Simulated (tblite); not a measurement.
# GFN1-xTB run of C3H3F3O (SMILES O=CCC(F)(F)F)

What is the electronic atomisation energy of C3H3F3O at GFN1-xTB? 

The calculation is run with tblite 0.8.0.

18 further runs of the same task are left out: 18 set aside as unsound or not needed.

### 1 Starting point

C3H3F3O has 10 atoms, charge 0, and is taken as a singlet. SMILES: `O=CCC(F)(F)F`. The shape was relaxed beforehand at GFN1-xTB. This is one conformer, not always the lowest.

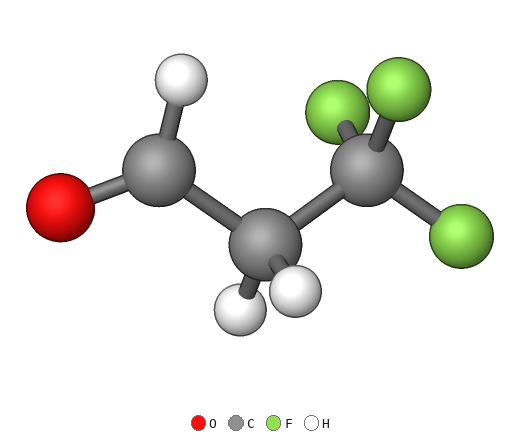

Viewed from a chosen angle; oxygen red, carbon grey, fluorine green, hydrogen white.

### 2 Vibrational wavenumbers at GFN1-xTB

The input, start.xyz:

```xyz
10
start geometry
O     -2.058056     0.094908    -1.389754
C     -0.900236     0.045430    -1.110193
C     -0.380703     0.398650     0.274157
C      0.902173    -0.329604     0.610902
F      1.845779    -0.077947    -0.305295
F      1.378935     0.047749     1.797594
F      0.721073    -1.650933     0.644939
H     -0.110688    -0.236590    -1.832986
H     -0.174390     1.471968     0.286393
H     -1.140686     0.185069     1.027243
```

The input, calc.py:

```python
import json
import numpy as np
from tblite.interface import Calculator
from tblite.interface import symbols_to_numbers
from ase.data import atomic_masses

symbols = list(map(str, np.loadtxt("start.xyz", skiprows=2, usecols=0, dtype=str, ndmin=1)))
numbers = np.array(symbols_to_numbers(symbols))
positions = np.loadtxt("start.xyz", skiprows=2, usecols=(1, 2, 3), ndmin=2) / 0.52917721

calculator = Calculator("GFN1-xTB", numbers, positions, charge=0, uhf=0)
calculator.set("verbosity", 0)
calculator.set("accuracy", 0.01)
wfn = calculator.singlepoint()
h = 0.005  # bohr
n = positions.size
H, D = np.zeros((n, n)), np.zeros((n, 3))
for a in range(n):
    g, d = [], []
    for sign in (1, -1):
        x = positions.ravel().copy()
        x[a] += sign * h
        calculator.update(x.reshape(-1, 3))
        y = calculator.singlepoint()
        g.append(y.get('gradient').ravel())
        d.append(y.get('dipole'))
    H[a], D[a] = (g[0] - g[1]) / (2 * h), (d[0] - d[1]) / (2 * h)
mass = np.repeat(atomic_masses[numbers], 3)
H = (H + H.T) / 2 / np.sqrt(np.outer(mass, mass))
# project out translations and rotations
com = positions - atomic_masses[numbers] @ positions / atomic_masses[numbers].sum()
T = [np.tile(v, len(numbers)) for v in np.eye(3)] + [np.cross(com, v).ravel() for v in np.eye(3)]
U, sv, _ = np.linalg.svd((np.array(T) * np.sqrt(mass)).T)
Q = U[:, (sv > 1e-3 * sv.max()).sum():]
w, V = np.linalg.eigh(Q.T @ H @ Q)
freq = np.sign(w) * np.sqrt(np.abs(w)) * 5140.487
inten = (((Q @ V).T / np.sqrt(mass)) @ D) ** 2
inten = inten.sum(axis=1) * 974.88
print(f"E = {wfn.get('energy'):.8f} Eh, max gradient {np.abs(wfn.get('gradient')).max():.2e} Eh/bohr")
print("mode   frequency/cm^-1   IR/(km/mol)")
for i, (v, s) in enumerate(zip(freq, inten), 1):
    print(f"{i:4d} {v:14.2f} {s:14.3f}")
zpe = freq[freq > 0].sum() / 2 / 219474.63
print(f"imaginary modes: {(freq < -10).sum()}, zero-point energy {zpe:.6f} Eh = {zpe * 2625.4996:.4f} kJ/mol")
out = {k: np.asarray(wfn.get(k)).tolist() for k in ("energy", "gradient", "charges", "dipole", "orbital-energies", "orbital-occupations")}
out.update(symbols=symbols, positions=(positions * 0.529177210903).tolist(), frequencies=freq.tolist(), intensities=inten.tolist(), zpe=zpe)
json.dump(out, open("results.json", "w"))
```

The run is started by

```console
$ python calc.py
```

The log of the run:

```text
E = -28.07692583 Eh, max gradient 2.50e-05 Eh/bohr
mode   frequency/cm^-1   IR/(km/mol)
   1          51.42         28.967
   2          62.12          3.682
   3         157.46         11.046
   4         307.93          1.450
   5         352.50          7.576
   6         431.35         29.666
   7         480.12          6.450
   8         512.75          2.816
   9         614.10         34.883
  10         714.22          5.503
  11         847.96          9.255
  12         944.50         24.621
  13        1016.89         40.360
  14        1079.67        139.276
  15        1104.42        284.624
  16        1174.56        230.551
  17        1189.74        204.745
  18        1274.66        214.345
  19        1378.19         45.566
  20        1394.66         36.080
  21        1839.67        314.140
  22        2878.78         51.203
  23        3022.74          3.189
  24        3065.15          0.848
imaginary modes: 0, zero-point energy 0.058994 Eh = 154.8898 kJ/mol
```

It took 1.2 s on 1 thread of Intel Xeon at 2.50GHz (Skylake/Cascade Lake), shared host.

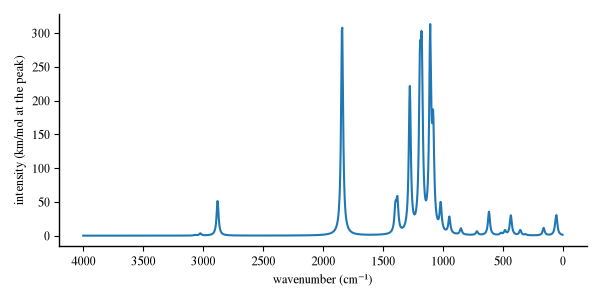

Harmonic infrared spectrum, unscaled, lines broadened by 10 cm⁻¹.

### 3 The C atom: the energy at GFN1-xTB

The input, input.xyz:

```xyz
1
start geometry
C      0.000000     0.000000     0.000000
```

The input, script.py:

```python
import json
import numpy as np
from tblite.interface import Calculator
from tblite.interface import symbols_to_numbers

symbols = list(map(str, np.loadtxt("input.xyz", skiprows=2, usecols=0, dtype=str, ndmin=1)))
numbers = np.array(symbols_to_numbers(symbols))
positions = np.loadtxt("input.xyz", skiprows=2, usecols=(1, 2, 3), ndmin=2) / 0.52917721

calculator = Calculator("GFN1-xTB", numbers, positions, charge=0, uhf=2)
calculator.set("accuracy", 0.1)
calculator.add("spin-polarization", 1.0)
wfn = calculator.singlepoint()

print(f"E(total): {wfn.get('energy') * 27.211386:.8f} eV")
eps = np.atleast_2d(wfn.get("orbital-energies")) * 27.211386
occ = np.atleast_2d(wfn.get("orbital-occupations"))
filled = occ.sum(axis=0) if eps.shape[0] == 1 else occ[0]
homo = np.nonzero(filled > 0.5)[0].max()
print("  MO   occupation   energy/eV")
for i in range(max(0, homo - 4), min(eps.shape[1], homo + 5)):
    print(f"{i + 1:4d} {filled[i]:10.4f} {eps[0, i]:12.4f}")
mu = wfn.get("dipole") * 2.541746
print(f"dipole: {np.linalg.norm(mu):.4f} D, components " + " ".join(f"{c:.4f}" for c in mu))
q = wfn.get("charges")
print("Charges:", " ".join(f"{s}{i + 1}={c:+.4f}" for i, (s, c) in enumerate(zip(symbols, q))))
out = {k: np.asarray(wfn.get(k)).tolist() for k in ("energy", "gradient", "charges", "dipole", "orbital-energies", "orbital-occupations")}
out.update(symbols=symbols, positions=(positions * 0.529177210903).tolist())
json.dump(out, open("results.json", "w"))
```

Run the same way, it converges to -1.78467 Eh (log not shown).

### 4 The F atom: a single-point energy at GFN1-xTB

The input, job.py:

```python
import json
import numpy as np
from tblite.interface import Calculator

symbols = ["F"]
numbers = np.array([9])
positions = np.array([
    [0.000000, 0.000000, 0.000000],
]) / 0.5291772  # angstrom to bohr

tb = Calculator("GFN1-xTB", numbers, positions, charge=0, uhf=1)
tb.set("verbosity", 0)
tb.set("accuracy", 0.1)
tb.add("spin-polarization", 1.0)
res = tb.singlepoint()

print(f"Total energy: {res.get('energy') * 627.5095:.8f} kcal/mol")
eps = np.atleast_2d(res.get("orbital-energies")) * 27.211386
occ = np.atleast_2d(res.get("orbital-occupations"))
filled = occ.sum(axis=0) if eps.shape[0] == 1 else occ[0]
homo = np.nonzero(filled > 0.5)[0].max()
print("  MO   occupation   energy/eV")
for i in range(max(0, homo - 4), min(eps.shape[1], homo + 5)):
    print(f"{i + 1:4d} {filled[i]:10.4f} {eps[0, i]:12.4f}")
mu = res.get("dipole") * 2.541746
print(f"|mu|: {np.linalg.norm(mu):.4f} D, components " + " ".join(f"{c:.4f}" for c in mu))
q = res.get("charges")
print("Charges:", " ".join(f"{s}{i + 1}={c:+.4f}" for i, (s, c) in enumerate(zip(symbols, q))))
out = {k: np.asarray(res.get(k)).tolist() for k in ("energy", "gradient", "charges", "dipole", "orbital-energies", "orbital-occupations")}
out.update(symbols=symbols, positions=(positions * 0.529177210903).tolist())
json.dump(out, open("results.json", "w"))
```

Run the same way, it converges to -5.01191 Eh (log not shown).

### 5 The H atom: a single-point energy at GFN1-xTB

The input, run.py:

```python
import json
import numpy as np
from tblite.interface import Calculator

symbols = ["H"]
numbers = np.array([1])
positions = np.array([  # bohr
    [0.000000, 0.000000, 0.000000],
])

tb = Calculator("GFN1-xTB", numbers, positions, charge=0, uhf=1)
tb.set("accuracy", 0.1)
tb.add("spin-polarization", 1.0)
wfn = tb.singlepoint()

print(f"E(total): {wfn.get('energy'):.8f} Eh")
eps = np.atleast_2d(wfn.get("orbital-energies")) * 27.211386
occ = np.atleast_2d(wfn.get("orbital-occupations"))
filled = occ.sum(axis=0) if eps.shape[0] == 1 else occ[0]
homo = np.nonzero(filled > 0.5)[0].max()
print("  MO   occupation   energy/eV")
for i in range(max(0, homo - 4), min(eps.shape[1], homo + 5)):
    print(f"{i + 1:4d} {filled[i]:10.4f} {eps[0, i]:12.4f}")
mu = wfn.get("dipole") * 2.541746
print(f"|mu|: {np.linalg.norm(mu):.4f} D, components " + " ".join(f"{c:.4f}" for c in mu))
q = wfn.get("charges")
print("Charges:", " ".join(f"{s}{i + 1}={c:+.4f}" for i, (s, c) in enumerate(zip(symbols, q))))
out = {k: np.asarray(wfn.get(k)).tolist() for k in ("energy", "gradient", "charges", "dipole", "orbital-energies", "orbital-occupations")}
out.update(symbols=symbols, positions=(positions * 0.529177210903).tolist())
json.dump(out, open("results.json", "w"))
```

The run is started by

```console
$ python run.py
```

The log of the run:

```text
------------------------------------------------------------
  cycle        total energy    energy error   density error
------------------------------------------------------------
      1    -0.4372419744618  -4.3724197E-01   5.0000000E-01
      2    -0.4372419744618   0.0000000E+00   3.0000000E-01
      3    -0.4372419744618   0.0000000E+00   1.7998200E-05
      4    -0.4372419744618   0.0000000E+00   1.4044321E-14
------------------------------------------------------------

 total:                                   0.001 sec
E(total): -0.43724197 Eh
  MO   occupation   energy/eV
   1     1.0000     -12.8725
   2     0.0000      -4.1209
|mu|: 0.0000 D, components 0.0000 0.0000 0.0000
Charges: H1=+0.0000
```

Run time: 0.35 s. Hardware: 1 thread of Intel Xeon at 2.50GHz (Skylake/Cascade Lake), shared host.

### 6 The O atom: the energy at GFN1-xTB

The input, xtb_job.py:

```python
import json
import numpy as np
from ase import Atoms
from ase.units import Bohr
from tblite.ase import TBLite
from ase.units import kcal, mol as mol_
from ase.units import Debye

system = Atoms(["O"], positions=Bohr * np.array([
    [0.000000, 0.000000, 0.000000],
]))
start = system.get_positions()

system.calc = TBLite(
    method="GFN1-xTB",
    multiplicity=3,
    accuracy=0.1,
    spin_polarization=1.0,
    verbosity=0,
)
print(f"E: {system.get_potential_energy() / (kcal / mol_):.6f} kcal/mol")
print(f"Dipole: {np.linalg.norm(system.get_dipole_moment()) / Debye:.4f} D")
print("Charges:", np.round(system.get_charges(), 4))
json.dump(dict(energy=system.get_potential_energy(), forces=system.get_forces().tolist(), dipole=system.get_dipole_moment().tolist(), charges=system.get_charges().tolist(),
               symbols=system.get_chemical_symbols(), start=start.tolist(), final=system.positions.tolist()), open("results.json", "w"))
```

Run the same way, it converges to -4.40654 Eh (log not shown).

### 7 Summary of results

At GFN1-xTB:

| quantity | value |
| --- | --- |
| molecule: total energy | -28.07693 Eh |
| molecule: dipole moment | 1.78 D |
| molecule: HOMO energy | -13.21 eV |
| molecule: LUMO energy | -8.81 eV |
| molecule: HOMO–LUMO gap | 4.40 eV |
| molecule: largest force on an atom | 0.001 eV/Å |
| molecule: lowest harmonic wavenumber | 51 cm⁻¹ |
| molecule: highest harmonic wavenumber | 3065 cm⁻¹ |
| molecule: zero-point energy | 154.9 kJ/mol |
| C atom: total energy | -1.78467 Eh |
| C atom: dipole moment | 0.00 D |
| C atom: HOMO energy (as the program lists it) | -11.29 eV |
| C atom: largest force on an atom | 0.000 eV/Å |
| F atom: total energy | -5.01191 Eh |
| F atom: dipole moment | 0.00 D |
| F atom: HOMO energy (as the program lists it) | -18.09 eV |
| F atom: largest force on an atom | 0.000 eV/Å |
| H atom: total energy | -0.43724 Eh |
| H atom: dipole moment | 0.00 D |
| H atom: HOMO energy (as the program lists it) | -12.87 eV |
| H atom: largest force on an atom | 0.000 eV/Å |
| O atom: total energy | -4.40654 Eh |
| O atom: dipole moment | 0.00 D |
| O atom: largest force on an atom | 0.000 eV/Å |
| electronic atomisation energy | 53.577 eV |

Taking the molecule apart into free atoms costs 53.58 eV (1236 kcal/mol), before zero-point energy and without spin-orbit coupling. Tight-binding and semi-empirical models aren't fitted to free atoms, so this value can be far from the true one. All 24 modes (molecule) are real, so the shape is a minimum at this level.
